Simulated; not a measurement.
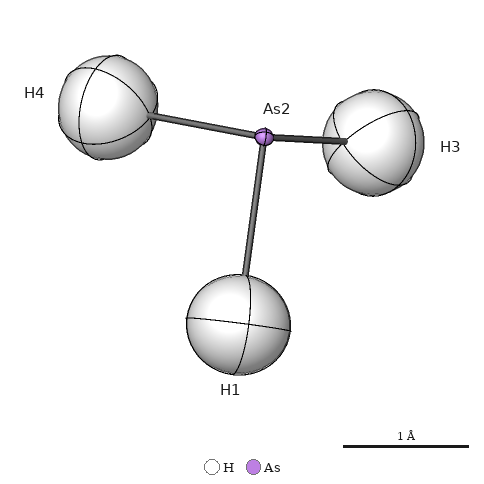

Displacement ellipsoids at the 50 % level, enlarged 3 times, from the internal vibrations of the free molecule (harmonic, no overall translation or rotation; no half-axis is drawn under 0.075 Å). Vibrations computed with RKS PBE0-D4/def2-TZVP. Temperature: 0 K (zero-point motion alone).

Which atom has the largest mean-square displacement?

H1, H3, H4, with U_eq = 0.0081 Å².

Give the displacement parameters, one line for each set of equivalent atoms.

```json
{"atom": "H1, H3, H4", "U_eq (Å²)": "0.0081", "rms amplitudes (Å)": "0.086, 0.091, 0.092"}
{"atom": "As2", "U_eq (Å²)": "< 0.00001", "rms amplitudes (Å)": "0.002, 0.002, 0.003"}
```

Timing: the PBE0-D4/def2-TZVP vibrational analysis behind this (4 atoms in its input) took 3.4 s of wall time on 4 threads (processor not recorded). The program was a development build.
